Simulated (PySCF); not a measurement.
## Single-point calculation of C2H3F2Si

The run: single-point calculation of C2H3F2Si, multiplicity 2, SMILES [CH]=C[SiH](F)F. Method and program: SCS-MP2/cc-pVDZ, UHF (PySCF 2.14.0).

The geometry comes from this level: PBE0-D4/def2-TZVP.

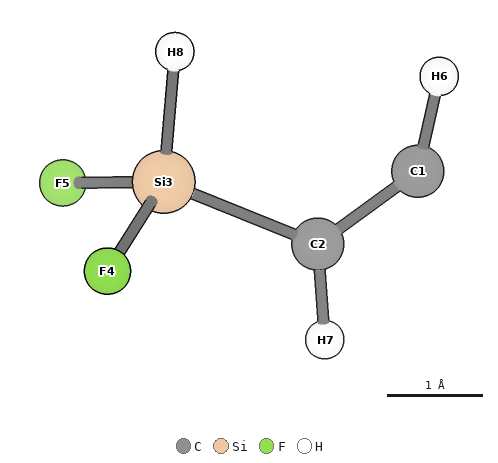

Fig. 1: The structure as given in the input (ball-and-stick view, seen at a tilt; atoms are numbered from 1 in the order of the input).

Input file (job.py):
```python
from pyscf import gto, mp

mol = gto.M(
    atom='''
C      0.855200     0.475100     1.494400
C      0.948700     0.119800     0.241900
Si    -0.602400    -0.240700    -0.691900
F     -0.572000    -1.723000    -1.260300
F     -0.719900     0.713400    -1.955600
H      0.063700     0.635800     2.215100
H      1.921500     0.036900    -0.245900
H     -1.802600    -0.074200     0.146400
''',
    max_memory=1860,
    verbose=3,
    spin=1,
    charge=0,
    basis='cc-pvdz',
)

calc0 = mol.UHF()
calc0.conv_tol = 1e-10
calc0.kernel()
if not calc0.converged:
    calc0 = calc0.newton().run(calc0.mo_coeff, calc0.mo_occ)

pt = mp.MP2(calc0, frozen=9).run()
e_tot = calc0.e_tot + 1.2 * pt.e_corr_os + pt.e_corr_ss / 3
print('E(%s) = %.9f' % ('SCS-MP2', e_tot))
```

Run on 1 thread of Arm Neoverse V2, 112 GiB of memory available, shared host.

Launch command:
```bash
OMP_NUM_THREADS=1 python job.py
```

Output:
```
WARN: HOMO -0.115910573012198 >= LUMO -0.115910573012198

converged SCF energy = -565.346010221377  <S^2> = 0.91894752  2S+1 = 2.1623575
E(UMP2) = -566.033166166191  E_corr = -0.687155944814265
E(SCS-UMP2) = -566.015124877158  E_corr = -0.669114655781006
E(SCS-MP2) = -566.015124877
```

Results in brief:

| quantity | value |
| --- | --- |
| outcome | converged |
| total energy | −566.015125 hartree |
| SCF energy | −565.346010 hartree |
| correlation energy | −0.669115 hartree |
| basis functions | 89 |
| ⟨S²⟩ | 0.919 |
| wall time | 3.6 s |
| peak memory | 0.23 GiB |

Notes:

Further notes kept with the run: spin contamination. ⟨S²⟩ is 0.92 against 0.75 for a pure state: the solution is spin-contaminated.
